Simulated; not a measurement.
# An O vacancy in rocksalt ZnO, 63 atoms, charge +2, part 2 of 2

PAW.

## 4. Elastic band between the two sites

in.yaml

```yaml
crystal:
  lattice:
    - [8.530241, 0.000000, 0.000000]
    - [0.000000, 8.530241, 0.000000]
    - [0.000000, 0.000000, 8.530241]
  atoms:
    - { symbol: O, position: [0.250123, 0.999591, 0.999940] }
    - { symbol: O, position: [0.250016, 0.999676, 0.500195] }
    - { symbol: O, position: [0.250094, 0.499696, 0.000095] }
    - { symbol: O, position: [0.750046, 0.999633, 0.000086] }
    - { symbol: O, position: [0.750145, 0.999751, 0.500030] }
    - { symbol: O, position: [0.750059, 0.499690, 0.000121] }
    - { symbol: O, position: [0.750109, 0.499590, 0.499992] }
    - { symbol: O, position: [0.001835, 0.251479, 0.000043] }
    - { symbol: O, position: [0.007496, 0.257012, 0.500104] }
    - { symbol: O, position: [0.002090, 0.747825, 0.000026] }
    - { symbol: O, position: [0.006809, 0.742715, 0.500064] }
    - { symbol: O, position: [0.498311, 0.251681, 0.000109] }
    - { symbol: O, position: [0.493020, 0.256434, 0.499987] }
    - { symbol: O, position: [0.498099, 0.747694, 0.000000] }
    - { symbol: O, position: [0.493136, 0.742695, 0.500048] }
    - { symbol: O, position: [0.001913, 0.999660, 0.251986] }
    - { symbol: O, position: [0.002008, 0.999669, 0.748082] }
    - { symbol: O, position: [0.007388, 0.499718, 0.257141] }
    - { symbol: O, position: [0.006822, 0.499652, 0.743341] }
    - { symbol: O, position: [0.498212, 0.999626, 0.251946] }
    - { symbol: O, position: [0.498198, 0.999698, 0.748205] }
    - { symbol: O, position: [0.492994, 0.499695, 0.257098] }
    - { symbol: O, position: [0.493047, 0.499572, 0.742849] }
    - { symbol: O, position: [0.250088, 0.256532, 0.256886] }
    - { symbol: O, position: [0.250110, 0.256595, 0.743405] }
    - { symbol: O, position: [0.250079, 0.742957, 0.257032] }
    - { symbol: O, position: [0.250057, 0.742313, 0.742675] }
    - { symbol: O, position: [0.750113, 0.251638, 0.252050] }
    - { symbol: O, position: [0.750073, 0.251552, 0.748003] }
    - { symbol: O, position: [0.750067, 0.747645, 0.251902] }
    - { symbol: O, position: [0.750055, 0.747795, 0.748219] }
    - { symbol: Zn, position: [0.999082, 0.999770, 0.000150] }
    - { symbol: Zn, position: [0.998547, 0.999609, 0.500027] }
    - { symbol: Zn, position: [0.998536, 0.499639, 0.999931] }
    - { symbol: Zn, position: [0.987792, 0.499831, 0.500234] }
    - { symbol: Zn, position: [0.501068, 0.999617, 0.000023] }
    - { symbol: Zn, position: [0.501655, 0.999813, 0.500075] }
    - { symbol: Zn, position: [0.501595, 0.499703, 0.000100] }
    - { symbol: Zn, position: [0.512579, 0.499547, 0.499961] }
    - { symbol: Zn, position: [0.250069, 0.248107, 0.000042] }
    - { symbol: Zn, position: [0.250194, 0.237263, 0.500195] }
    - { symbol: Zn, position: [0.250065, 0.751252, 0.000042] }
    - { symbol: Zn, position: [0.249972, 0.762115, 0.499838] }
    - { symbol: Zn, position: [0.750091, 0.248713, 0.000060] }
    - { symbol: Zn, position: [0.750012, 0.248130, 0.500022] }
    - { symbol: Zn, position: [0.750058, 0.750616, 0.999942] }
    - { symbol: Zn, position: [0.750155, 0.751256, 0.500019] }
    - { symbol: Zn, position: [0.250099, 0.999528, 0.248503] }
    - { symbol: Zn, position: [0.250078, 0.999846, 0.751622] }
    - { symbol: Zn, position: [0.250209, 0.499775, 0.237691] }
    - { symbol: Zn, position: [0.249930, 0.499518, 0.762492] }
    - { symbol: Zn, position: [0.750142, 0.999700, 0.249054] }
    - { symbol: Zn, position: [0.750014, 0.999602, 0.751031] }
    - { symbol: Zn, position: [0.750028, 0.499614, 0.248489] }
    - { symbol: Zn, position: [0.750125, 0.499719, 0.751561] }
    - { symbol: Zn, position: [0.000332, 0.249901, 0.250282] }
    - { symbol: Zn, position: [0.000088, 0.249710, 0.749988] }
    - { symbol: Zn, position: [0.000123, 0.749535, 0.250060] }
    - { symbol: Zn, position: [0.000186, 0.749677, 0.749980] }
    - { symbol: Zn, position: [0.499958, 0.249691, 0.250097] }
    - { symbol: Zn, position: [0.500026, 0.249776, 0.750028] }
    - { symbol: Zn, position: [0.500080, 0.749605, 0.250110] }
    - { symbol: Zn, position: [0.499825, 0.749470, 0.749768] }
  symmetry: { detect: false }
kpoints:
  mp_grid: { grid: [1, 1, 1], shift: [0.25, 0.25, 0.25] }
hamiltonian:
  xc: pbesol
total_charge: 2
scf:
  occupations: { method: fermi_dirac, width: 0.01 }
neb:
  images: 5
  f_tol: 0.06
  max_iterations: 90
  relax_end_points: true
  final_atoms:
    - { symbol: O, position: [0.250123, 0.999591, 0.999940] }
    - { symbol: O, position: [0.250016, 0.999676, 0.500195] }
    - { symbol: O, position: [0.250094, 0.499696, 0.000095] }
    - { symbol: O, position: [0.750046, 0.999633, 0.000086] }
    - { symbol: O, position: [0.750145, 0.999751, 0.500030] }
    - { symbol: O, position: [0.750059, 0.499690, 0.000121] }
    - { symbol: O, position: [0.750109, 0.499590, 0.499992] }
    - { symbol: O, position: [0.001835, 0.251479, 0.000043] }
    - { symbol: O, position: [0.007496, 0.257012, 0.500104] }
    - { symbol: O, position: [0.002090, 0.747825, 0.000026] }
    - { symbol: O, position: [0.006809, 0.742715, 0.500064] }
    - { symbol: O, position: [0.498311, 0.251681, 0.000109] }
    - { symbol: O, position: [0.493020, 0.256434, 0.499987] }
    - { symbol: O, position: [0.498099, 0.747694, 0.000000] }
    - { symbol: O, position: [0.493136, 0.742695, 0.500048] }
    - { symbol: O, position: [0.001913, 0.999660, 0.251986] }
    - { symbol: O, position: [0.002008, 0.999669, 0.748082] }
    - { symbol: O, position: [0.007388, 0.499718, 0.257141] }
    - { symbol: O, position: [0.006822, 0.499652, 0.743341] }
    - { symbol: O, position: [0.498212, 0.999626, 0.251946] }
    - { symbol: O, position: [0.498198, 0.999698, 0.748205] }
    - { symbol: O, position: [0.492994, 0.499695, 0.257098] }
    - { symbol: O, position: [0.493047, 0.499572, 0.742849] }
    - { symbol: O, position: [0.250088, 0.256532, 0.256886] }
    - { symbol: O, position: [0.250110, 0.256595, 0.743405] }
    - { symbol: O, position: [0.250079, 0.742957, 0.257032] }
    - { symbol: O, position: [0.250000, 0.500000, 0.500000] }
    - { symbol: O, position: [0.750113, 0.251638, 0.252050] }
    - { symbol: O, position: [0.750073, 0.251552, 0.748003] }
    - { symbol: O, position: [0.750067, 0.747645, 0.251902] }
    - { symbol: O, position: [0.750055, 0.747795, 0.748219] }
    - { symbol: Zn, position: [0.999082, 0.999770, 0.000150] }
    - { symbol: Zn, position: [0.998547, 0.999609, 0.500027] }
    - { symbol: Zn, position: [0.998536, 0.499639, 0.999931] }
    - { symbol: Zn, position: [0.987792, 0.499831, 0.500234] }
    - { symbol: Zn, position: [0.501068, 0.999617, 0.000023] }
    - { symbol: Zn, position: [0.501655, 0.999813, 0.500075] }
    - { symbol: Zn, position: [0.501595, 0.499703, 0.000100] }
    - { symbol: Zn, position: [0.512579, 0.499547, 0.499961] }
    - { symbol: Zn, position: [0.250069, 0.248107, 0.000042] }
    - { symbol: Zn, position: [0.250194, 0.237263, 0.500195] }
    - { symbol: Zn, position: [0.250065, 0.751252, 0.000042] }
    - { symbol: Zn, position: [0.249972, 0.762115, 0.499838] }
    - { symbol: Zn, position: [0.750091, 0.248713, 0.000060] }
    - { symbol: Zn, position: [0.750012, 0.248130, 0.500022] }
    - { symbol: Zn, position: [0.750058, 0.750616, 0.999942] }
    - { symbol: Zn, position: [0.750155, 0.751256, 0.500019] }
    - { symbol: Zn, position: [0.250099, 0.999528, 0.248503] }
    - { symbol: Zn, position: [0.250078, 0.999846, 0.751622] }
    - { symbol: Zn, position: [0.250209, 0.499775, 0.237691] }
    - { symbol: Zn, position: [0.249930, 0.499518, 0.762492] }
    - { symbol: Zn, position: [0.750142, 0.999700, 0.249054] }
    - { symbol: Zn, position: [0.750014, 0.999602, 0.751031] }
    - { symbol: Zn, position: [0.750028, 0.499614, 0.248489] }
    - { symbol: Zn, position: [0.750125, 0.499719, 0.751561] }
    - { symbol: Zn, position: [0.000332, 0.249901, 0.250282] }
    - { symbol: Zn, position: [0.000088, 0.249710, 0.749988] }
    - { symbol: Zn, position: [0.000123, 0.749535, 0.250060] }
    - { symbol: Zn, position: [0.000186, 0.749677, 0.749980] }
    - { symbol: Zn, position: [0.499958, 0.249691, 0.250097] }
    - { symbol: Zn, position: [0.500026, 0.249776, 0.750028] }
    - { symbol: Zn, position: [0.500080, 0.749605, 0.250110] }
    - { symbol: Zn, position: [0.499825, 0.749470, 0.749768] }
```

Command:

```bash
dft run in.yaml --threads 8 --pin off --max-ram 118750MiB --runs-dir r --events-out ev --progress --plain --backend cuda --devices 0, --max-vram 170GiB
```

From the report of the run (the log itself wasn't saved):

| item | value |
| --- | --- |
| plane waves | 12149 |
| k points | 1 |
| bands | 347 |
| electrons | 568 |
| SCF iterations of the last step | 6 |
| free energy (eV) | -122400.1272 |
| E at zero smearing (eV) | -122400.1272 |
| Fermi energy (eV) | 10.806 |
| largest force (eV/Å) | 0.038 on atom 27 |

It took 31 s on 1 × NVIDIA GB200 with 8 threads of Arm Neoverse-V2, shared host; peak host memory 2.2 GiB.

Images of the final band:

| image | path (Å) | energy (eV) | O27: x | y | z (Å) |
| --- | --- | --- | --- | --- | --- |
| 0 | 0.00 | 0.000 | 2.133 | 6.332 | 6.336 |
| 1 | 0.59 | 0.211 | 2.196 | 6.045 | 6.049 |
| 2 | 1.17 | 0.829 | 2.396 | 5.723 | 5.727 |
| 3 | 1.77 | 1.130 | 2.595 | 5.359 | 5.362 |
| 4 | 2.38 | 0.866 | 2.435 | 4.968 | 4.972 |
| 5 | 3.00 | 0.229 | 2.225 | 4.624 | 4.629 |
| 6 | 3.61 | 0.000 | 2.134 | 4.325 | 4.328 |

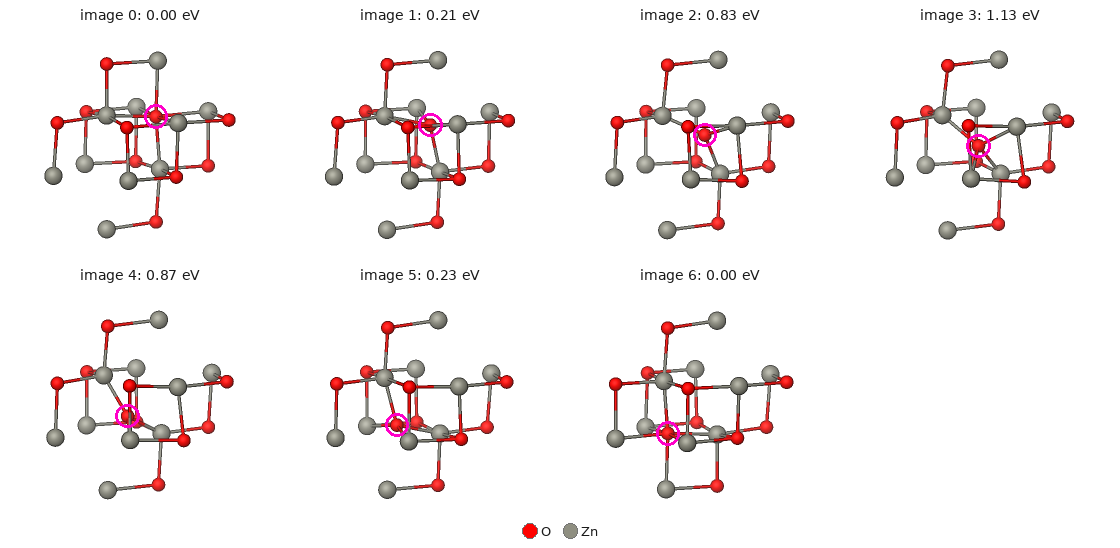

The atoms about the path in each image; O27 is ringed.

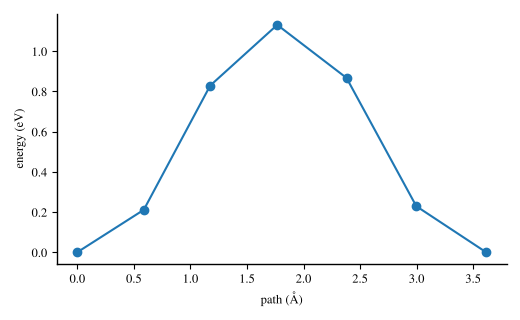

Energy along the path.

At the highest image the nearest atoms to O27 are Zn43 at 1.84 Å, Zn51 at 1.84 Å, Zn63 at 2.11 Å, Zn39 at 2.16 Å, O15 at 2.53 Å.

The barrier read from these images is 1.13 eV, at the single k point (¼, ¼, ¼) in a cell of 63 atoms; the order of the top was left open.

## 5. Single point with HSE06

in.yaml

```yaml
crystal:
  lattice:
    - [8.530241, 0.000000, 0.000000]
    - [0.000000, 8.530241, 0.000000]
    - [0.000000, 0.000000, 8.530241]
  atoms:
    - { symbol: O, position: [0.249502, 0.996032, 0.996231] }
    - { symbol: O, position: [0.247437, 0.997273, 0.501544] }
    - { symbol: O, position: [0.247406, 0.501057, 0.997752] }
    - { symbol: O, position: [0.750736, 0.998955, 0.999282] }
    - { symbol: O, position: [0.754980, 0.012549, 0.498903] }
    - { symbol: O, position: [0.755094, 0.498483, 0.013084] }
    - { symbol: O, position: [0.744115, 0.493616, 0.494113] }
    - { symbol: O, position: [0.003082, 0.249848, 0.998895] }
    - { symbol: O, position: [0.015239, 0.260777, 0.503773] }
    - { symbol: O, position: [0.014478, 0.746822, 0.989401] }
    - { symbol: O, position: [0.990978, 0.745752, 0.503269] }
    - { symbol: O, position: [0.497625, 0.247623, 0.003037] }
    - { symbol: O, position: [0.486492, 0.259287, 0.502494] }
    - { symbol: O, position: [0.487336, 0.746976, 0.991614] }
    - { symbol: O, position: [0.528571, 0.762110, 0.487315] }
    - { symbol: O, position: [0.003089, 0.998587, 0.250328] }
    - { symbol: O, position: [0.014335, 0.989005, 0.747080] }
    - { symbol: O, position: [0.015302, 0.503310, 0.261177] }
    - { symbol: O, position: [0.990920, 0.502949, 0.746318] }
    - { symbol: O, position: [0.497602, 0.002650, 0.248501] }
    - { symbol: O, position: [0.487365, 0.991248, 0.746816] }
    - { symbol: O, position: [0.486621, 0.502153, 0.258764] }
    - { symbol: O, position: [0.528497, 0.487140, 0.763133] }
    - { symbol: O, position: [0.247948, 0.252554, 0.252983] }
    - { symbol: O, position: [0.248799, 0.251575, 0.749341] }
    - { symbol: O, position: [0.248772, 0.749071, 0.252021] }
    - { symbol: O, position: [0.304241, 0.628248, 0.628523] }
    - { symbol: O, position: [0.751890, 0.250789, 0.251280] }
    - { symbol: O, position: [0.754378, 0.236556, 0.750592] }
    - { symbol: O, position: [0.754472, 0.750299, 0.236745] }
    - { symbol: O, position: [0.745377, 0.755461, 0.755920] }
    - { symbol: Zn, position: [0.998185, 0.998650, 0.998974] }
    - { symbol: Zn, position: [0.995833, 0.006035, 0.498910] }
    - { symbol: Zn, position: [0.995784, 0.498528, 0.006382] }
    - { symbol: Zn, position: [0.984313, 0.500139, 0.500569] }
    - { symbol: Zn, position: [0.500778, 0.997884, 0.998199] }
    - { symbol: Zn, position: [0.501925, 0.998803, 0.498471] }
    - { symbol: Zn, position: [0.502073, 0.498102, 0.999548] }
    - { symbol: Zn, position: [0.496978, 0.512572, 0.512894] }
    - { symbol: Zn, position: [0.250668, 0.245141, 0.004394] }
    - { symbol: Zn, position: [0.251072, 0.238238, 0.498693] }
    - { symbol: Zn, position: [0.251064, 0.750819, 0.011016] }
    - { symbol: Zn, position: [0.231020, 0.767755, 0.480666] }
    - { symbol: Zn, position: [0.749092, 0.248174, 0.001721] }
    - { symbol: Zn, position: [0.742989, 0.252429, 0.500663] }
    - { symbol: Zn, position: [0.743681, 0.749011, 0.996989] }
    - { symbol: Zn, position: [0.755269, 0.754177, 0.496103] }
    - { symbol: Zn, position: [0.250691, 0.004005, 0.245412] }
    - { symbol: Zn, position: [0.250997, 0.010677, 0.751212] }
    - { symbol: Zn, position: [0.251055, 0.498306, 0.238640] }
    - { symbol: Zn, position: [0.231086, 0.480353, 0.768241] }
    - { symbol: Zn, position: [0.749142, 0.001321, 0.248445] }
    - { symbol: Zn, position: [0.743654, 0.996701, 0.749543] }
    - { symbol: Zn, position: [0.743103, 0.500378, 0.252968] }
    - { symbol: Zn, position: [0.755132, 0.495470, 0.754151] }
    - { symbol: Zn, position: [0.998164, 0.250865, 0.251230] }
    - { symbol: Zn, position: [0.995586, 0.243043, 0.751061] }
    - { symbol: Zn, position: [0.995606, 0.750629, 0.243394] }
    - { symbol: Zn, position: [0.985480, 0.749019, 0.749440] }
    - { symbol: Zn, position: [0.500733, 0.251671, 0.252155] }
    - { symbol: Zn, position: [0.502198, 0.250510, 0.751902] }
    - { symbol: Zn, position: [0.502337, 0.751582, 0.250745] }
    - { symbol: Zn, position: [0.496931, 0.738223, 0.738781] }
  symmetry: { detect: false }
kpoints:
  mp_grid: { grid: [1, 1, 1], shift: [0.25, 0.25, 0.25] }
hamiltonian:
  xc: hse06
total_charge: 2
scf:
  occupations: { method: fermi_dirac, width: 0.01 }
output:
  forces: true
  eigenvalues: true
  populations: true
  charged_corrections: { epsilon: 17 }
  eigenstates: { kpoints: [[0.25, 0.25, 0.25]], e_range: [-6.0, 6.0], localisation: true }
```

Command:

```bash
dft run in.yaml --threads 8 --pin off --max-ram 118750MiB --runs-dir r --events-out ev --progress --plain --backend cuda --devices 0, --max-vram 170GiB
```

The log of this run was not kept. Its report gave:

| item | value |
| --- | --- |
| plane waves | 12149 |
| k points | 1 |
| bands | 347 |
| electrons | 568 |
| SCF iterations | 21 |
| outer exchange loops | 3 |
| free energy (eV) | -123818.4203 |
| E at zero smearing (eV) | -123818.4203 |
| Fermi energy (eV) | 10.510 |
| largest force (eV/Å) | 0.214 on atom 27 |
| monopole term (eV) | 0.563 |

Wall time 15 s (1 × NVIDIA GB200 with 8 threads of Arm Neoverse-V2, shared host); peak host memory 2.9 GiB.

At the single k point (¼, ¼, ¼) the filled levels end at 8.754 eV and the empty ones begin at 12.266 eV, a spacing of 3.51 eV.

The states next to the gap (eigenstates.tsv), from the top filled level:

| level (eV) | spin | filling | atoms sharing it | main element | its share | largest atom |
| --- | --- | --- | --- | --- | --- | --- |
| -0.39 | both | 2.00 | 32.4 | O | 0.77 | – |
| -0.32 | both | 2.00 | 39.5 | O | 0.76 | – |
| -0.21 | both | 2.00 | 37.5 | O | 0.78 | – |
| -0.20 | both | 2.00 | 35.4 | O | 0.77 | – |
| -0.12 | both | 2.00 | 35.4 | O | 0.79 | – |
| -0.08 | both | 2.00 | 40.1 | O | 0.79 | – |
| 0.00 | both | 2.00 | 25.9 | O | 0.79 | – |
| 3.51 | both | 0.00 | 50.7 | Zn | 0.50 | – |

## 6. Outcome

What follows sums up all 2 parts.

| level | time | top filled to lowest empty (eV) |
| --- | --- | --- |
| PBEsol, relaxation | 3.6 s (GPU) | 1.69 |
| HSE06 | 16 s (GPU) | 3.18 |
| HSE06, at the band's top | 15 s (GPU) | 3.51 |

| quantity | value |
| --- | --- |
| relaxation | 5 recorded steps, 1.19 eV gained |
| largest shift | 0.13 Å (Zn41) |
| barrier forwards, backwards | 1.13, 1.13 eV |
| jump | O by 2.84 Å |
| band iterations | 16 |
| top less start by HSE06 | 1.35 eV |

**What this shows.** Relaxation gains 1.19 eV, with shifts up to 0.13 Å (Zn41). The PBEsol barrier is 1.13 eV forwards and 1.13 eV back, about 44 times kT at 300 K, without charge corrections. The cell's size and k points aren't converged for it. The program's check left the order of the top open. On the same two geometries HSE06 gives 1.35 eV. At the same k points, PBEsol gives a spacing 1.49 eV smaller than the 3.18 eV of HSE06. In a defect cell this spacing can involve defect levels, so it need not be the gap.
